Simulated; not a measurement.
**Run report: RbF, geometry relaxation**

The run: geometry relaxation of RbF, SMILES [F][Rb]. Method and program: PBE/def2-TZVP, RKS, core potentials def2-TZVP.

The geometry comes from this level: PBE0-D4/def2-TZVP. Figures and captions count atoms from 1; the log counts them from 0 in places.

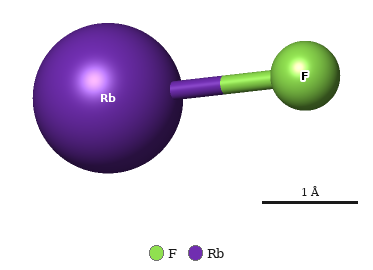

Fig. 1: The starting structure (ball-and-stick view, seen at a tilt). Sticks mark near contacts.

### Input
```yaml
basis:
  gaussian:
    orbitals: def2-TZVP
    final_grid: {core_spheres: 24, valence_spheres: 20, degree: 59}
crystal:
  periodic: [false, false, false]
  atoms:
    - {symbol: F, position_ang: [-0.000000, 0.000000, -0.070970]}
    - {symbol: Rb, position_ang: [0.000000, -0.000000, 2.268560]}
hamiltonian: {xc: {name: PBE}}
relax: {f_tol: 0.002}
```

Hardware: 1 thread of Arm Neoverse V1, 24 GiB of memory available, shared host.

Command:
```bash
dft run in.yaml --threads 1 --pin off --max-ram 3480MiB --events-out events.jsonl --progress --plain --runs-dir runs
```

### What the program printed
```
The last accepted step is kept in runs//last_step.txt (removed where the run ends without a failure and the disk answers)
Functional definition: PBE
  name "PBE"
  parameter kappa = 0.804
  parameter beta = 0.06672455060314922
  exchange = pbe_x(kappa = kappa, mu = beta*pi^2/3)
  correlation = pbe_c(beta = beta)
480 factors; their error is unknown
mean field evaluation 1: about -3367.3056 eV, gradient 5.6e1 eV
mean field evaluation 2: about -3041.3025 eV, gradient 1.7e2 eV
mean field evaluation 4: about -3366.2046 eV, gradient 6.0e1 eV
mean field evaluation 8: about -3372.3526 eV, gradient 2.6e-1 eV
mean field -3372.35195035 eV, -123.9316483131 hartree, gradient 8.4e-5 eV, S^2 0.000000; 0 other end points of the search recorded, 0 dependent functions left out
the calculation of the forces begins
reference -3372.35201477 eV, -123.9316506806 hartree; 9, 9 occupied and 55, 55 virtual orbitals, 480 factors
relax step   1: F+E_penalty+E_count = -3372.35195035 eV  Δ(F+E_penalty+E_count) = +0.000e0 eV  max|allowed force component| = 1.137e-1 eV/Å  Δτ_max = 0.0000 Å  (46 SCF iters, accepted)
these checks for a lower state are left out or cut short: starts, cluster_reference, orbital_swaps, neighbouring_geometries, increment
480 factors; their error is unknown
mean field evaluation 16: about -3372.3525 eV, gradient 1.0e-2 eV
mean field -3372.35250034 eV, -123.9316685249 hartree, gradient 1.5e-5 eV, S^2 0.000000; 0 other end points of the search recorded, 0 dependent functions left out
the calculation of the forces begins
reference -3372.35256421 eV, -123.9316708720 hartree; 9, 9 occupied and 55, 55 virtual orbitals, 480 factors
relax step   2: F+E_penalty+E_count = -3372.35250034 eV  Δ(F+E_penalty+E_count) = -5.500e-4 eV  max|allowed force component| = 6.501e-2 eV/Å  Δτ_max = 0.0121 Å  (24 SCF iters, accepted)
these checks for a lower state are left out or cut short: starts, cluster_reference, orbital_swaps, neighbouring_geometries, increment
480 factors; their error is unknown
mean field -3372.35279646 eV, -123.9316794070 hartree, gradient 1.5e-5 eV, S^2 0.000000; 0 other end points of the search recorded, 0 dependent functions left out
the calculation of the forces begins
reference -3372.35286053 eV, -123.9316817618 hartree; 9, 9 occupied and 55, 55 virtual orbitals, 480 factors
relax step   3: F+E_penalty+E_count = -3372.35279646 eV  Δ(F+E_penalty+E_count) = -2.961e-4 eV  max|allowed force component| = 1.662e-3 eV/Å  Δτ_max = 0.0046 Å  (23 SCF iters, accepted)
480 factors; their error is unknown
mean field evaluation 32: about -3370.6251 eV, gradient 1.9e1 eV
```

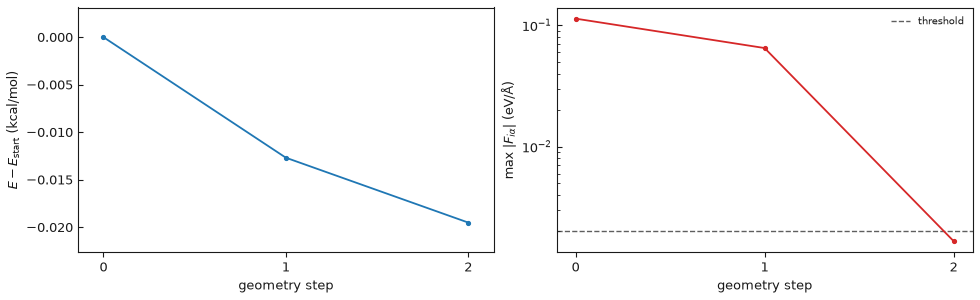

Fig. 2: Progress of the relaxation, step by step (the first geometry is step 0 here and step 1 in the log). After 2 geometry steps the energy has fallen by 0.02 kcal/mol. Largest force component: 0.11 eV/Å at the start, 0.0017 eV/Å at the end. The largest moves after the best rigid fit, 0.007 Å, are those of F1 and Rb2. By element the largest moves are Rb 0.007 Å, F 0.007 Å. Distances before and after: F1–Rb2 2.340 → 2.354 Å. (Atoms are counted from 1 in the order of the input.)

```
mean field -3372.35279646 eV, -123.9316794070 hartree, gradient 8.2e-5 eV, S^2 0.000000; 1 other end points of the search recorded, 0 dependent functions left out
the calculation of the forces begins
reference -3372.35286053 eV, -123.9316817618 hartree; 9, 9 occupied and 55, 55 virtual orbitals, 480 factors
Total energy: -3372.35286053 eV, -123.9316817618 hartree
Atom 0 at     0.000000     0.000000    -0.078381 Å, force    -0.000000    -0.000000    -0.001662 eV/Å
Atom 1 at    -0.000000    -0.000000     2.275971 Å, force     0.000000     0.000000     0.001662 eV/Å
Dipole moment:    -0.000000     0.000000     1.800355 e Å
```

### Trajectory as extended XYZ (Å, eV, eV/Å), 3 frames, from step=1 to step=3
```
2
Properties=species:S:1:pos:R:3:forces:R:3 step=1 energy=-3372.35195
F     0.0000    0.0000   -0.0710    0.0000   0.0000  -0.1137
Rb    0.0000    0.0000    2.2686    0.0000   0.0000   0.1137
2
Properties=species:S:1:pos:R:3:forces:R:3 step=2 energy=-3372.35250
F     0.0000    0.0000   -0.0830    0.0000   0.0000   0.0650
Rb    0.0000    0.0000    2.2806    0.0000   0.0000  -0.0650
2
Properties=species:S:1:pos:R:3:forces:R:3 step=3 energy=-3372.35280
F     0.0000    0.0000   -0.0784    0.0000   0.0000  -0.0017
Rb    0.0000    0.0000    2.2760    0.0000   0.0000   0.0017
```

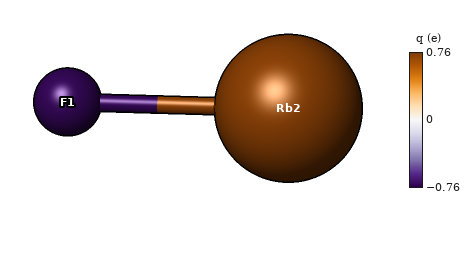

Fig. 3: Mulliken charges, as the colour of each atom (ball-and-stick view, seen at an oblique angle; atoms are numbered from 1 in the order of the input). By element: F −0.72 and Rb +0.72 e.

### Results in brief

| quantity | value |
| --- | --- |
| outcome | converged |
| total energy | −123.931682 hartree |
| basis functions | 64 |
| largest force | 0.002 eV/Å |
| SCF solution under orbital rotations | stable |
| dipole moment | 8.65 D |
| wall time | 14 s |
| peak memory | 0.19 GiB |
